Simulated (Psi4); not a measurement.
# C3H6O2 (methyl acetate) at M06-2X/6-31G(d) (spherical functions)

Aim: the energy change on altering one bond length of C3H6O2 (methyl acetate) at M06-2X/6-31G* (spherical functions), from 2 runs. 

The calculation is run with Psi4 1.11.

### 1 The structure to begin with

C3H6O2: 11 atoms, total charge 0, spin state singlet. As SMILES, `COC(C)=O`. The shape is that of a PBE0-D4/def2-TZVP optimisation. This is one conformer, not always the lowest.

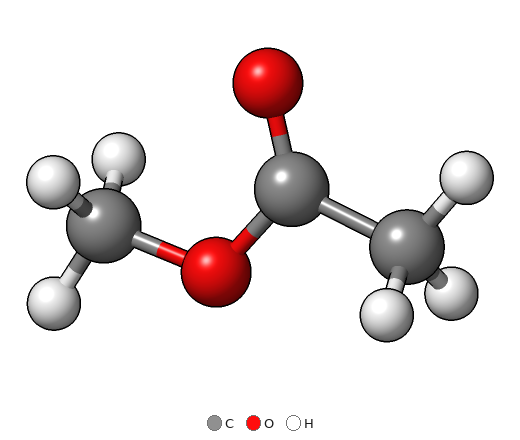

The structure, seen from a chosen angle (carbon grey, oxygen red, hydrogen white).

### 2 Energy and gradient at M06-2X/6-31G(d) (spherical functions)

c3h6o2.py reads:

```python
import psi4

psi4.set_memory('1600 MB')
psi4.set_num_threads(1)
psi4.set_output_file('run.log', False)

mol = psi4.geometry("""
0 1
C     -2.72233946     1.88349003     1.05427820
O     -1.21830643    -0.31312762     0.66839613
C      0.99286211     0.08465973    -0.50493482
C      2.42792012    -2.33437868    -0.81655066
O      1.68658057     2.13255593    -1.19506280
H     -1.71719413     3.25826578     2.21589285
H     -3.19930633     2.76391343    -0.74776463
H     -4.42328194     1.23966034     2.01218038
H      2.79112549    -3.17719653     1.03084560
H      4.20199501    -1.96077983    -1.78163379
H      1.30353308    -3.68458800    -1.89709606
units au
symmetry c1
no_reorient
no_com
""")

psi4.set_options({
    'puream': True,
    'e_convergence': 1e-09,
    'd_convergence': 1e-08,
    'scf_type': 'pk',
    'dft_radial_points': 99,
    'dft_spherical_points': 590,
})

energy_value, wavefunction = psi4.gradient('m06-2x/6-31G*', molecule=mol, return_wfn=True)
psi4.oeprop(wavefunction, 'MAYER_INDICES', 'MULLIKEN_CHARGES', 'LOWDIN_CHARGES', title='M06-2X')
print('gradient / Eh bohr^-1')
print(energy_value.np.round(6))
print(f'energy = {wavefunction.energy():.10f} Eh')
```

Run with:

```
python c3h6o2.py
```

run.log (excerpt; [...] marks lines left out):

```text
[...]
  Running in c1 symmetry.
[...]
  Nuclear repulsion =  182.525135051953697
[...]
  Multiplicity = 1
[...]
  Nalpha       = 20
  Nbeta        = 20
[...]
    Number of basis functions: 82
[...]
   @RKS iter   1:  -268.07078683199211   -4.65671e-01   8.00396e-03 ADIIS/DIIS
[...]
   @RKS iter  12:  -268.26434815175725   -2.04636e-12   3.67066e-09 DIIS
[...]
    Orbital Energies [Eh]
    ---------------------
    Doubly Occupied:
       1A    -19.677546     2A    -19.622927     3A    -10.672773
       4A    -10.590158     5A    -10.545049     6A     -1.230895
       7A     -1.134181     8A     -0.866490     9A     -0.792644
      10A     -0.647919    11A     -0.575913    12A     -0.568858
      13A     -0.556150    14A     -0.498382    15A     -0.487980
      16A     -0.464657    17A     -0.434200    18A     -0.425402
      19A     -0.367488    20A     -0.344300
[...]
  @RKS Final Energy:  -268.26434815175725
   => Energetics <=
    Nuclear Repulsion Energy =            182.5251350519536970
    One-Electron Energy =                -726.3955659770920192
    Two-Electron Energy =                 292.7704650372901369
    DFT Exchange-Correlation Energy =     -17.1643822639090757
    Empirical Dispersion Energy =           0.0000000000000000
    VV10 Nonlocal Energy =                  0.0000000000000000
    Total Energy =                       -268.2643481517572468
[...]
 Multipole Moments:
 ------------------------------------------------------------------------------------
     Multipole            Electronic (a.u.)      Nuclear  (a.u.)        Total (a.u.)
 ------------------------------------------------------------------------------------
 L = 1.  Multiply by 2.5417464519 to convert [e a0] to [Debye]
 Dipole X            :         -7.2849267            6.8937209           -0.3912058
 Dipole Y            :        -11.2966348           10.7973282           -0.4993066
 Dipole Z            :          5.2647012           -4.9841527            0.2805485
 Magnitude           :                                                    0.6935824
[...]
  -Total Gradient:
     Atom            X                  Y                   Z
    ------   -----------------  -----------------  -----------------
       1        0.000403230174    -0.000538192567    -0.000064333291
       2        0.003578149256     0.002050294119    -0.002146188487
       3        0.000772598553     0.001624338926    -0.000638839737
       4       -0.001856015945     0.004456010172     0.000189791031
       5       -0.001839206305    -0.007627474617     0.002196629682
       6       -0.000864415472    -0.000515279887    -0.000499568249
       7       -0.000075808332    -0.000243663558     0.001064887097
       8        0.000623233569     0.000367271025    -0.000382387012
       9       -0.000229440633     0.000276437696    -0.000977504781
      10       -0.001059404479    -0.000407835651     0.000612158965
      11        0.000589719286     0.000528652618     0.000632341467
[...]
  Mulliken Charges: (a.u.)
   Center  Symbol    Alpha    Beta     Spin     Total
       1     C     3.11946  3.11946  0.00000 -0.23891
       2     O     4.23804  4.23804  0.00000 -0.47608
       3     C     2.70598  2.70598  0.00000  0.58804
       4     C     3.28367  3.28367  0.00000 -0.56733
       5     O     4.22535  4.22535  0.00000 -0.45069
       6     H     0.40893  0.40893  0.00000  0.18213
       7     H     0.40892  0.40892  0.00000  0.18217
       8     H     0.41031  0.41031  0.00000  0.17937
       9     H     0.40003  0.40003  0.00000  0.19994
      10     H     0.39920  0.39920  0.00000  0.20159
      11     H     0.40011  0.40011  0.00000  0.19977
[...]
```

The script printed:

```text
gradient / Eh bohr^-1
[[ 4.030e-04 -5.380e-04 -6.400e-05]
 [ 3.578e-03  2.050e-03 -2.146e-03]
 [ 7.730e-04  1.624e-03 -6.390e-04]
 [-1.856e-03  4.456e-03  1.900e-04]
 [-1.839e-03 -7.627e-03  2.197e-03]
 [-8.640e-04 -5.150e-04 -5.000e-04]
 [-7.600e-05 -2.440e-04  1.065e-03]
 [ 6.230e-04  3.670e-04 -3.820e-04]
 [-2.290e-04  2.760e-04 -9.780e-04]
 [-1.059e-03 -4.080e-04  6.120e-04]
 [ 5.900e-04  5.290e-04  6.320e-04]]
energy = -268.2643481518 Eh
```

Wall time 64 s (1 thread of Intel Xeon Platinum 8259CL at 2.50GHz (Skylake/Cascade Lake), shared host); peak memory 1.1 GiB.

### 3 The distorted shape at the same level

calc.py reads:

```python
import psi4

psi4.set_memory(1600000000)
psi4.set_num_threads(1)
psi4.set_output_file('psi4.out', False)

m = psi4.geometry("""
C
O 1 1.423492
C 2 1.341254 1 115.21527
C 3 1.49751 2 111.05204 1 179.95056
O 3 1.201058 2 123.29923 1 -0.01884
H 1 1.9636 2 110.6578 3 -60.29661
H 1 1.090927 2 110.65276 3 60.24896
H 1 1.087752 7 110.46652 2 -116.93199
H 4 1.091585 3 109.8728 5 120.60174
H 4 1.086851 9 110.06311 3 120.69189
H 4 1.091554 10 110.10624 9 -118.10999
units angstrom
symmetry c1
no_reorient
no_com
""")

psi4.set_options({
    'basis': '6-31G*',
    'puream': True,
    'e_convergence': 1e-09,
    'd_convergence': 1e-08,
    'scf_type': 'pk',
    'dft_radial_points': 99,
    'dft_spherical_points': 590,
})

result, w = psi4.gradient("m06-2x", return_wfn=True)
psi4.oeprop(w, "WIBERG_LOWDIN_INDICES", "LOWDIN_CHARGES", "DIPOLE", title="M06-2X")
print('gradient / Eh bohr^-1')
print(result.np.round(6))
print(f'energy = {w.energy():.10f} Eh')
```

Run with:

```
python calc.py
```

psi4.out (excerpt; [...] marks lines left out):

```text
[...]
  Running in c1 symmetry.
[...]
  Nuclear repulsion =  180.049551972361257
[...]
  Multiplicity = 1
[...]
  Nalpha       = 20
  Nbeta        = 20
[...]
    Number of basis functions: 82
[...]
   @RKS iter   1:  -267.91188242476653   -5.77800e-01   8.10738e-03 ADIIS/DIIS
[...]
   @RKS iter  13:  -268.13352835599846   -1.76215e-12   5.61355e-09 DIIS
[...]
    Orbital Energies [Eh]
    ---------------------
    Doubly Occupied:
       1A    -19.699250     2A    -19.629937     3A    -10.679657
       4A    -10.645033     5A    -10.550124     6A     -1.243115
       7A     -1.143014     8A     -0.870554     9A     -0.788786
      10A     -0.644116    11A     -0.583727    12A     -0.566837
      13A     -0.559944    14A     -0.498433    15A     -0.479027
      16A     -0.470445    17A     -0.439805    18A     -0.400410
      19A     -0.350745    20A     -0.317223
[...]
  @RKS Final Energy:  -268.13352835599846
   => Energetics <=
    Nuclear Repulsion Energy =            180.0495519723612574
    One-Electron Energy =                -721.1365070685484397
    Two-Electron Energy =                 290.0371327963177350
    DFT Exchange-Correlation Energy =     -17.0837060561290137
    Empirical Dispersion Energy =           0.0000000000000000
    VV10 Nonlocal Energy =                  0.0000000000000000
    Total Energy =                       -268.1335283559985214
[...]
  -Total Gradient:
     Atom            X                  Y                   Z
    ------   -----------------  -----------------  -----------------
       1       -0.036743795935     0.018032133318    -0.003694046504
       2       -0.007548657141    -0.007555778822     0.032688123579
       3        0.000843922289     0.013222333919    -0.004795284239
       4       -0.000417708633    -0.001941576310    -0.004179745624
       5        0.000931342890     0.001850846212     0.001649896058
       6        0.064863987027    -0.037012046511    -0.027088732724
       7       -0.010475090574     0.010847914707     0.003465507857
       8       -0.011533189333     0.002352762513     0.002751911511
       9       -0.001007088677    -0.000458889157    -0.000350616231
      10        0.000089199022     0.001168395776    -0.000043685694
      11        0.001038229399    -0.000490053724    -0.000420065252
[...]
```

On the terminal:

```text
gradient / Eh bohr^-1
[[-3.6744e-02  1.8032e-02 -3.6940e-03]
 [-7.5490e-03 -7.5560e-03  3.2688e-02]
 [ 8.4400e-04  1.3222e-02 -4.7950e-03]
 [-4.1800e-04 -1.9420e-03 -4.1800e-03]
 [ 9.3100e-04  1.8510e-03  1.6500e-03]
 [ 6.4864e-02 -3.7012e-02 -2.7089e-02]
 [-1.0475e-02  1.0848e-02  3.4660e-03]
 [-1.1533e-02  2.3530e-03  2.7520e-03]
 [-1.0070e-03 -4.5900e-04 -3.5100e-04]
 [ 8.9000e-05  1.1680e-03 -4.4000e-05]
 [ 1.0380e-03 -4.9000e-04 -4.2000e-04]]
energy = -268.1335283560 Eh
```

It took 68 s on 1 thread of Intel Xeon Platinum 8259CL at 2.50GHz (Skylake/Cascade Lake), shared host; peak memory 1.1 GiB.

### 4 Summary of results

At M06-2X/6-31G* (spherical functions):

```
                                                         quantity          value
                                        first shape: total energy  -268.26435 Eh
                                       first shape: dipole moment         1.76 D
                                         first shape: HOMO energy       -9.37 eV
                                         first shape: LUMO energy        1.84 eV
                                       first shape: HOMO–LUMO gap       11.21 eV
                            first shape: largest force on an atom     0.419 eV/Å
                                    distorted shape: total energy  -268.13353 Eh
                                   distorted shape: dipole moment         2.29 D
                                     distorted shape: HOMO energy       -8.63 eV
                                     distorted shape: LUMO energy       -0.54 eV
                                   distorted shape: HOMO–LUMO gap        8.10 eV
                        distorted shape: largest force on an atom     4.085 eV/Å
energy change with the C1–H6 bond stretched from 1.091 to 1.964 Å       3.560 eV
```

In words: With the C1–H6 bond stretched from 1.091 to 1.964 Å the energy rises by 3.56 eV (343 kJ/mol). The first shape isn't relaxed at this level, so the change isn't measured from a minimum. A restricted reference can't describe the breaking bond well at this length. The largest force (first shape) is 0.42 eV/Å: the shape isn't a stationary point for this species at this level. Mulliken charges (first shape) run from -0.57 on C4 to +0.59 on C3; they depend strongly on the basis.
